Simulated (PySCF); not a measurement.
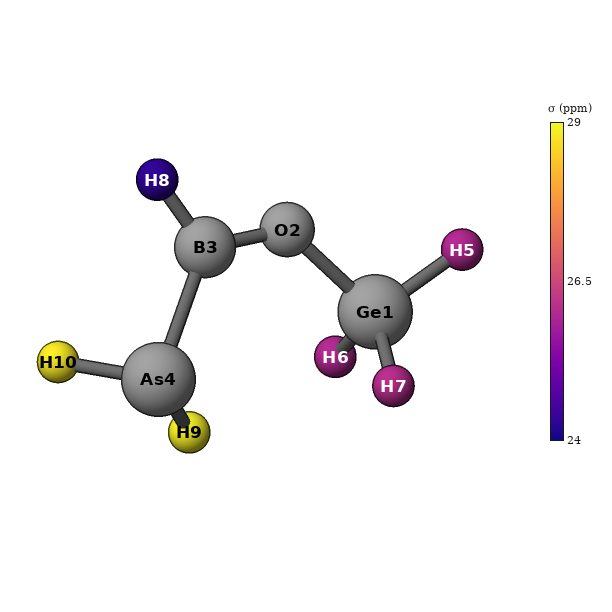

Atoms are coloured by their isotropic NMR shieldings (H only, the others grey). The computed structure is the end point of a PBE0-D3(BJ)/def2-SVP optimisation. No frequency run is at hand to confirm it as a minimum. Properties computed with GIAO mPW1PW91/pcSseg-2 NMR shielding, non-relativistic, gas phase (PySCF 2.14.0).

List the isotropic NMR shieldings of the H atoms.

```csv
atom,σ (ppm)
H5,26.01
H6,25.99
H7,26.08
H8,24.33
H9,28.85
H10,28.80
```

Cost: the mPW1PW91/pcSseg-2 NMR shielding run behind this (10 atoms in its input) needed 33 s of wall time on one thread (processor not recorded).
